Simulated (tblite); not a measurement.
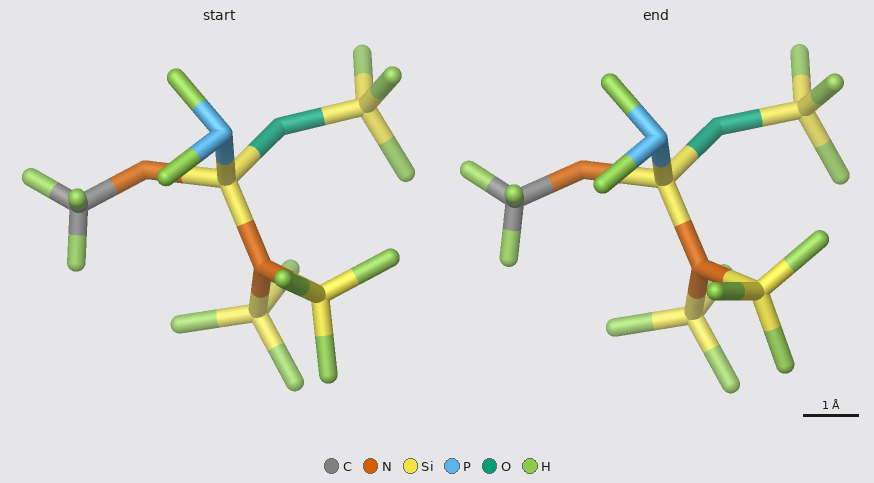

The structure of CH₁₅N₂OPSi₄ before (left) and after (right) a relaxation, at one scale.

The picture is a stick view, seen face on.

These are results of GFN2-xTB geometry optimisation, gas phase (tblite), not measurements. 

**What changed between the two?**

The largest move after the best rigid fit is that of an H atom, 0.43 Å. By element the largest moves are H 0.43 Å, P 0.10 Å, C 0.10 Å, Si 0.09 Å, O 0.02 Å, N 0.02 Å. Near-neighbour distances that change, for instance: H–N 0.993 → 1.009 Å, H–Si 1.446 → 1.460 Å, C–N 1.457 → 1.443 Å, C–H 1.084 → 1.096 Å. Among the angles between lasting bonds that change: P–Si–N 111.4° → 109.3°, Si–N–Si 120.1° → 118.0°. The energy falls by 0.026 eV in 96 geometry steps.

Run time: the GFN2-xTB geometry optimisation behind this (24 atoms in its input) took 2.2 s (wall time) on one thread of Intel Xeon Platinum 8488C, with a peak memory of 0.18 GiB. The host was shared, so the time is rough.
